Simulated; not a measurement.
**C4H9NSi (SMILES C=C(C)/C=N/[SiH3]): density, localisation and related maps**

```xyz
15

C    -1.5443    1.3204   -0.5035
C    -1.1141    0.2098    0.1129
C    -1.9972   -0.7061    0.8961
C     0.3303   -0.1632    0.0312
N     1.2087    0.5320   -0.6094
Si    2.8364   -0.0737   -0.5826
H    -0.8635    1.9570   -1.0628
H    -2.5846    1.6242   -0.4672
H    -1.6567   -0.7695    1.9348
H    -1.9833   -1.7122    0.4643
H    -3.0365   -0.3612    0.9058
H     0.5812   -1.0969    0.5741
H     2.8325   -1.4364   -1.1663
H     3.7150    0.8321   -1.3583
H     3.2759   -0.1563    0.8308
```

Not at a stationary point (largest force 1.5 eV/Å).

All numbers below come from SCF B3LYP, Gaussian basis.

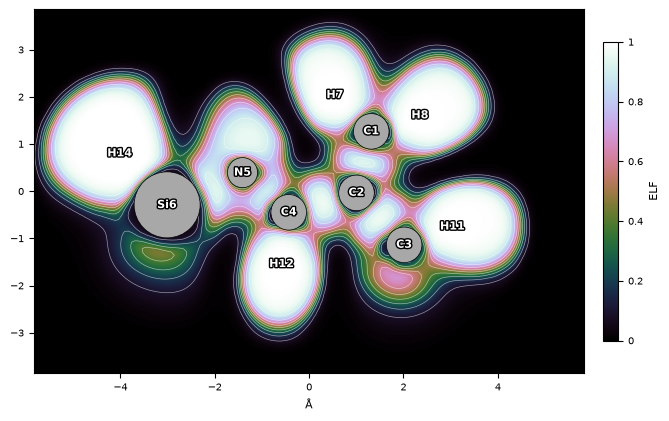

Figure 1. Electron localisation function on the plane of atoms C2, C1 and H8. Grey discs cover the atomic cores.

> Describe what can be read from this map.

The section cuts through C, N, Si and H sites. C–N (1.29 Å): the ELF peaks at about 0.90 between the atoms; localised, covalent bonding. C–C (1.34 Å): the ELF peaks at about 0.95 between the atoms; a multiple bond. Si–N (1.74 Å): the ELF peaks at about 0.95 between the atoms: a polar covalent bond. C–H (1.08 Å): the ELF climbs to about 1 towards the hydrogen, as it does in any bond to H; an ordinary covalent bond to hydrogen. C–C (1.49 Å): the ELF peaks at about 0.95 between the atoms; a covalent bond. The ELF also peaks beside N5, away from the bonds: lone-pair regions.

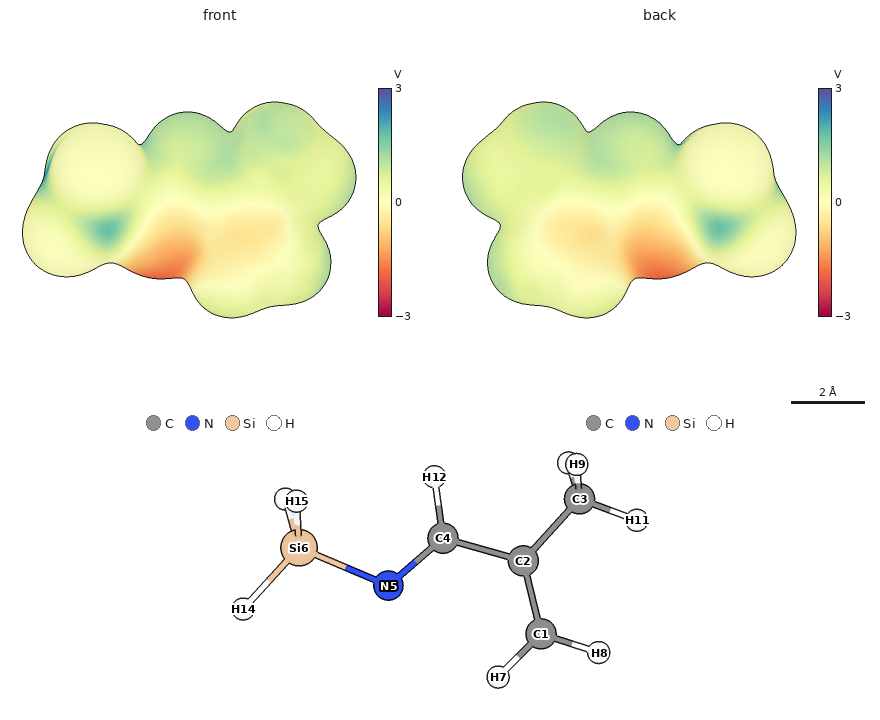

Figure 2. The molecular electrostatic potential painted on the density surface at 0.004 e/bohr³, seen from the front and from behind; red is negative and blue positive. The bare structure is drawn below in the same view.

> Which sites attract a positive test charge, and which a negative one?

A positive charge is drawn to the negative regions and a negative charge to the positive ones. The most negative region (about −1.8 V, or −42 kcal/mol for a unit charge) lies over N5, the most positive (about +1.9 V, or +44 kcal/mol for a unit charge) over Si6. N5 is a likely acceptor of a hydrogen bond.

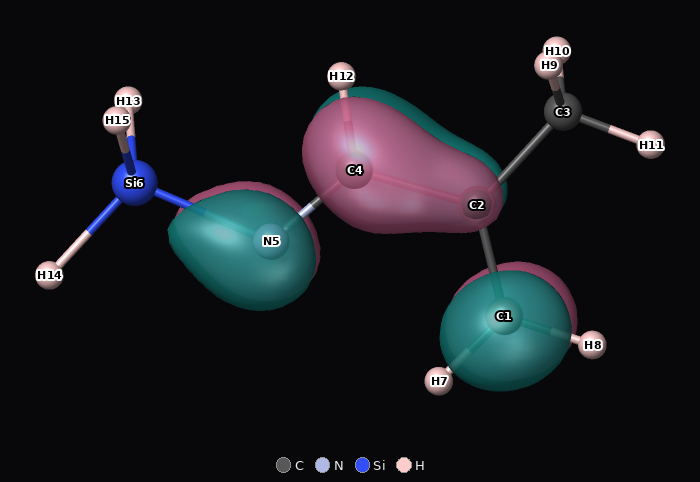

Figure 3. The LUMO at ±0.15 Å⁻³ᐟ² (teal and pink are the two phases), seen across its widest extent.

> What is the character of this orbital?

By Hirshfeld shares it lies mainly on C4 (about 25 %), N5 (about 25 %), C1 (about 20 %) and C2 (about 10 %). Its energy is −1.80 eV.

Cost: the run behind this (15 atoms in its input) needed 7.6 s (wall time) on one thread of Arm Neoverse V1. The host was shared, and the program was a development build.
